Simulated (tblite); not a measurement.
**Saddle-point search, with input and output: CH₇Si (charge −1)**

System: CH₇Si, charge −1.
Method: GFN2-xTB saddle search (eigenvector following) and harmonic vibrations, gas phase (tblite 0.8.0).

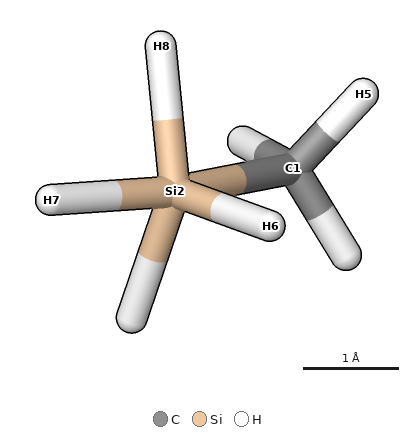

*The structure as given in the input (stick view, seen at a tilt; atoms are numbered from 1 in the order of the input).*

Bond lengths as drawn: C–H 1.09 Å, C–Si 1.98 Å and H–Si 1.49 to 1.61 Å.

### Input
```
{"job": {"xc": "GFN2-xTB", "basis": "xTB", "kind": "saddle"}, "charge": -1, "multiplicity": 1}
C      1.123161    -0.223325     0.109373
Si    -0.801100     0.170166    -0.113815
H      1.311086    -1.271452     0.357560
H      1.687474    -0.016734    -0.805618
H      1.582024     0.379293     0.897808
H     -1.256086    -0.200224     1.252289
H     -2.240688     0.601232    -0.690594
H     -0.469010     1.667842    -0.052164
H     -0.936861    -1.106798    -0.954839
```

The first line tells a small driver script what to run in tblite; the rest is the geometry in Å.

Hardware: 1 CPU thread, shared host.

Command:
```bash
OMP_NUM_THREADS=1 python <driver script> task.json out
```

### What the program printed
```
step      E/eV     max force
  0    -206.10697   0.0277
  1    -206.10673   0.0042
lowest wavenumbers (cm-1): -301.5 182.3 544.0 546.0 595.4 750.1
```

### Trajectory as extended XYZ (Å, eV, eV/Å), 2 frames, from step=0 to step=1
```
9
Properties=species:S:1:pos:R:3:forces:R:3 step=0 energy=-206.10697
C     1.1232   -0.2233    0.1094    0.0080  -0.0050   0.0010
Si   -0.8011    0.1702   -0.1138   -0.0040  -0.0020   0.0090
H     1.3111   -1.2715    0.3576    0.0110   0.0010  -0.0030
H     1.6875   -0.0167   -0.8056   -0.0270   0.0060  -0.0010
H     1.5820    0.3793    0.8978    0.0160  -0.0040  -0.0060
H    -1.2561   -0.2002    1.2523   -0.0230   0.0050   0.0060
H    -2.2407    0.6012   -0.6906    0.0120   0.0010  -0.0160
H    -0.4690    1.6678   -0.0522    0.0010   0.0020   0.0070
H    -0.9369   -1.1068   -0.9548    0.0060  -0.0050   0.0030
9
Properties=species:S:1:pos:R:3:forces:R:3 step=1 energy=-206.10673
C     1.1256   -0.2271    0.1202    0.0010   0.0010  -0.0010
Si   -0.8019    0.1702   -0.1115    0.0000  -0.0010   0.0020
H     1.3186   -1.2753    0.3655   -0.0010   0.0010   0.0000
H     1.6799   -0.0192   -0.8005   -0.0010   0.0000   0.0020
H     1.5939    0.3750    0.9040   -0.0010  -0.0010  -0.0010
H    -1.2592   -0.1994    1.2545    0.0000   0.0000   0.0010
H    -2.2656    0.5957   -0.6661    0.0030  -0.0010  -0.0020
H    -0.4666    1.6616   -0.0855   -0.0020  -0.0020  -0.0010
H    -0.9246   -1.0816   -0.9807   -0.0010   0.0040   0.0010
```

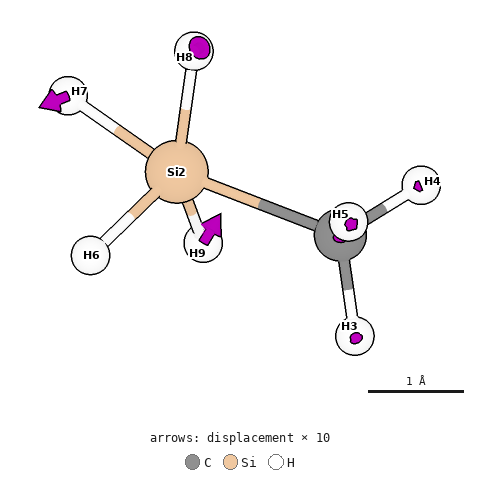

*The starting structure with the displacements as pink arrows, magnified 10 times (ball-and-stick view, seen at a tilt). The two geometries are laid on each other by the best rigid fit.*

After 1 geometry step the energy has risen by next to nothing (0.0 eV). The largest force component goes from 0.027 to 0.004 eV/Å. The largest move after the best rigid fit is that of H9, 0.038 Å. By element the largest moves are H 0.038 Å, C 0.012 Å, Si 0.002 Å. Distances before and after: Si2–H7 1.610 → 1.622 Å, Si2–H8 1.535 → 1.529 Å, C1–Si2 1.977 → 1.982 Å. Among the angles that change: H8–Si2–H9 148.5° → 145.7°. (Atoms are counted from 1 in the order of the input.)

### Results in brief

| quantity | value |
| --- | --- |
| outcome | converged |
| total energy | −206.1067 eV |
| point group | Cs |
| peak memory | 0.19 GiB |

Cost: the tblite run behind this (9 atoms in its input) took 0.39 s on one thread of Intel Xeon Platinum 8488C. The machine was shared with other jobs.
